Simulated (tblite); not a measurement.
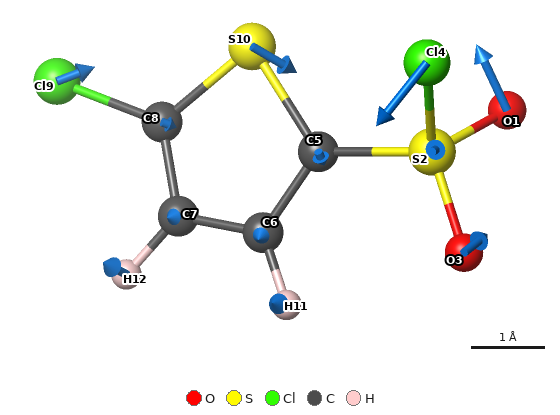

A relaxation of C4H2Cl2O2S2. The starting structure is drawn; blue arrows show the displacements, magnified 2 times. The two geometries are superimposed by the best rigid fit.

The picture is a ball-and-stick view, seen at a tilt.

Computed with tblite, GFN2-xTB geometry optimisation, gas phase. 

### Describe the change and its energy.

The atom that moves furthest after the best rigid fit is Cl4 (0.56 Å). Largest moves by element: Cl 0.56 Å, O 0.51 Å, S 0.39 Å, H 0.30 Å, C 0.14 Å. Some distances before and after: C5–S10 1.864 → 1.713 Å, O1–S2 1.524 → 1.424 Å, C8–Cl9 1.774 → 1.698 Å, S2–O3 1.488 → 1.424 Å. Among the angles between lasting bonds that change: O1–S2–O3 105.8° → 120.3°, S2–C5–S10 128.1° → 118.5°, Cl4–S2–C5 110.3° → 100.8°. Among other motions, torsion angles change about S2–C5 by about 25°. After 82 geometry steps the energy has fallen by 106.3 kJ/mol.

Cost: the GFN2-xTB geometry optimisation behind this (12 atoms in its input) needed 0.87 s of wall time on one thread of Arm Neoverse V1, with a peak memory of 0.18 GiB. The host was shared with other jobs.
